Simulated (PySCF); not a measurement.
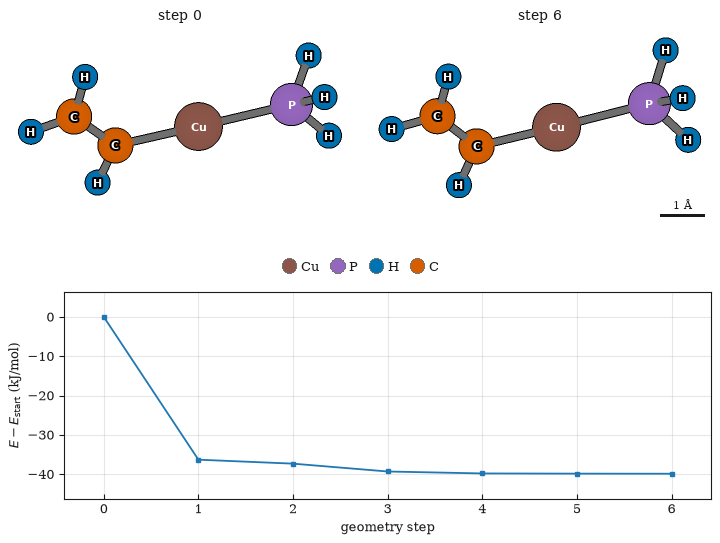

First and last geometry of a relaxation of C₂H₆CuP, with the history of the run. A ball-and-stick model, seen from a free direction.

The start comes from GFN2-xTB. Its atoms were then displaced at random by about 0.03 Å.

Theory: PySCF 2.14.0, density-fitted response routines, PBE0-D3(BJ)/def2-SVP geometry optimisation, gas phase. 

Q: Read the history and describe the run.

A: It converged. An H atom moves most after the best rigid fit: 0.14 Å. Largest moves by element: H 0.14 Å, Cu 0.08 Å, C 0.08 Å, P 0.05 Å. Some distances before and after: C–Cu 1.993 → 1.907 Å, H–P 1.337 → 1.420 Å, H–P 1.360 → 1.420 Å, C–H 1.058 → 1.101 Å. Among the angles between lasting bonds that change: H–P–H 91.5° → 97.6°, Cu–C–C 131.1° → 125.3°, P–Cu–C 173.2° → 178.8°. After 6 geometry steps the energy has fallen by 39.9 kJ/mol.

The PBE0-D3(BJ)/def2-SVP geometry optimisation behind this (10 atoms in its input) needed 34 s on one thread of Arm Neoverse V1, with a peak memory of 0.43 GiB. The host was shared with other jobs.
